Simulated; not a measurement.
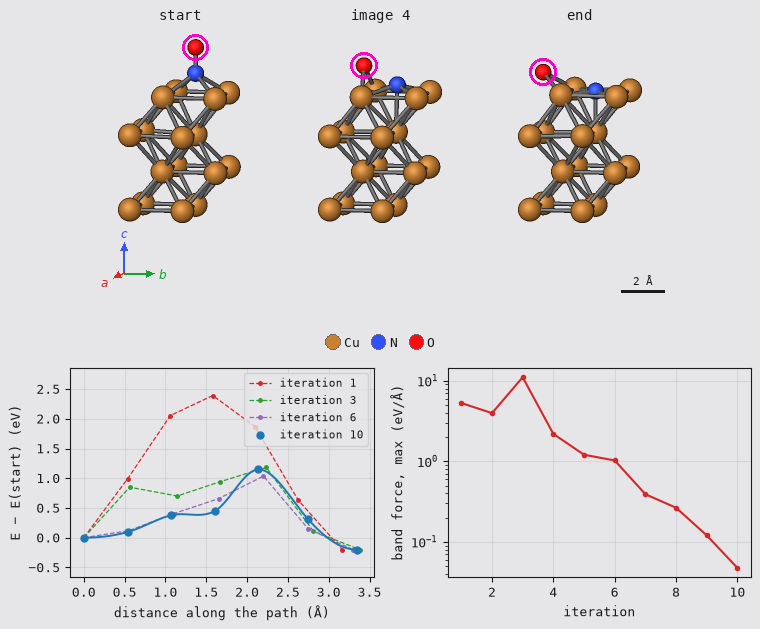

A search for the minimum-energy path of NO on Cu(100) (18 atoms in the cell) by the nudged elastic band. Images are numbered from 0 (start) to 6 (end). The plot follows the band through its iterations. The picture is a ball-and-stick view of the simulation cell, with the vacuum cut short (origin moved), seen slightly off an axis. The moving atom is ringed, with any periodic copies. Bonds to atoms that aren't drawn are left out.

Level of theory: DFT PBEsol, scalar-relativistic, plane waves, PAW.

Input
```yaml
crystal:
  lattice:
    - [5.105311, 0.0, 0.0]
    - [0.0, 5.105311, 0.0]
    - [0.0, 0.0, 17.415]
  atoms:
    - { symbol: Cu, position: [0.25, 0.25, 0.0574218] }
    - { symbol: Cu, position: [0.75, 0.25, 0.0574218] }
    - { symbol: Cu, position: [0.25, 0.75, 0.0574218] }
    - { symbol: Cu, position: [0.75, 0.75, 0.0574218] }
    - { symbol: Cu, position: [0.00274605, 0.00288218, 0.15486473] }
    - { symbol: Cu, position: [0.497088, 0.00289059, 0.15486117] }
    - { symbol: Cu, position: [0.00274952, 0.49723321, 0.15486865] }
    - { symbol: Cu, position: [0.49708979, 0.49722564, 0.15486492] }
    - { symbol: Cu, position: [0.24975612, 0.25016744, 0.26009091] }
    - { symbol: Cu, position: [0.74978635, 0.25013558, 0.2575345] }
    - { symbol: Cu, position: [0.24981591, 0.75016321, 0.25753703] }
    - { symbol: Cu, position: [0.74978994, 0.7501583, 0.24989939] }
    - { symbol: Cu, position: [-0.00177682, -0.00135883, 0.35698313] }
    - { symbol: Cu, position: [0.50126703, -0.00134062, 0.35699475] }
    - { symbol: Cu, position: [-0.00176924, 0.50172678, 0.35698206] }
    - { symbol: Cu, position: [0.50131888, 0.50169649, 0.35697673] }
    - { symbol: "N", position: [0.7496088, 0.75031813, 0.41644732] }
    - { symbol: O, position: [0.74952286, 0.75024684, 0.48692966] }
basis:
  ecutwfc: 420.0
kpoints:
  mp_grid: { grid: [3, 3, 1] }
hamiltonian:
  xc: pbesol
scf:
  occupations: { method: gaussian, width: 0.1 }
  lower_state_search: "off"
neb:
  images: 5
  f_tol: 0.05
  initial_path: idpp
  max_iterations: 80
  constraints: [{ sites: [0, 1, 2, 3] }]
  final_atoms:
    - { symbol: Cu, position: [0.25, 0.25, 0.05742176] }
    - { symbol: Cu, position: [0.74999999, 0.25, 0.05742176] }
    - { symbol: Cu, position: [0.25, 0.74999999, 0.05742176] }
    - { symbol: Cu, position: [0.74999999, 0.74999999, 0.05742176] }
    - { symbol: Cu, position: [0.00252033, -0.0023346, 0.15498602] }
    - { symbol: Cu, position: [0.49742624, -0.00232405, 0.15498369] }
    - { symbol: Cu, position: [0.00251533, 0.5023733, 0.15498465] }
    - { symbol: Cu, position: [0.49743161, 0.50236213, 0.15498055] }
    - { symbol: Cu, position: [0.24994406, 0.25004824, 0.25770202] }
    - { symbol: Cu, position: [0.74994171, 0.25003932, 0.25192441] }
    - { symbol: Cu, position: [0.24989971, 0.7500452, 0.26225253] }
    - { symbol: Cu, position: [0.74988806, 0.7500375, 0.25557941] }
    - { symbol: Cu, position: [0.00684919, 0.01364206, 0.36351486] }
    - { symbol: Cu, position: [0.4929232, 0.01361493, 0.36352212] }
    - { symbol: Cu, position: [0.00684963, 0.48649028, 0.36351131] }
    - { symbol: Cu, position: [0.49293501, 0.48650553, 0.36351707] }
    - { symbol: "N", position: [0.74989902, 0.75006785, 0.36761221] }
    - { symbol: O, position: [0.74985838, 0.25005888, 0.41537608] }
  order_check: true
```

Launched with:
```bash
dft run input.yaml --threads 4 --pin off --max-ram 10240MiB --backend cpu --events-out ev --progress --plain --runs-dir out
```

How did the profile develop, and is the result final?

Answer. The result is final at these settings. The band converged in 10 iterations. The largest component of the band force went from 5.3 to 0.047 eV/Å. The climbing image converged on the top of the path. A check of its curvatures found one unstable direction (−8 eV/Å²), as a transition state must have. The first iteration put the highest image at 2.39 eV. Forward barrier 1.15 eV, backward barrier 1.35 eV, with image 4 at the top; the reaction energy is −0.20 eV.

Limits of the set-up: the cell has an odd number of electrons but was run without spin polarisation; the k-point mesh may be coarse for a cell with partly filled bands; the periodic images lie only 5.1 Å apart, so the values are limited by the cell's size.

The PBEsol path search behind this (18 atoms in its input) took 7.8 min (wall time) on 4 threads of AMD EPYC 9R45 (Zen 5), with a peak memory of 4 GiB. The host was shared, so the time is rough. The program was a development build.
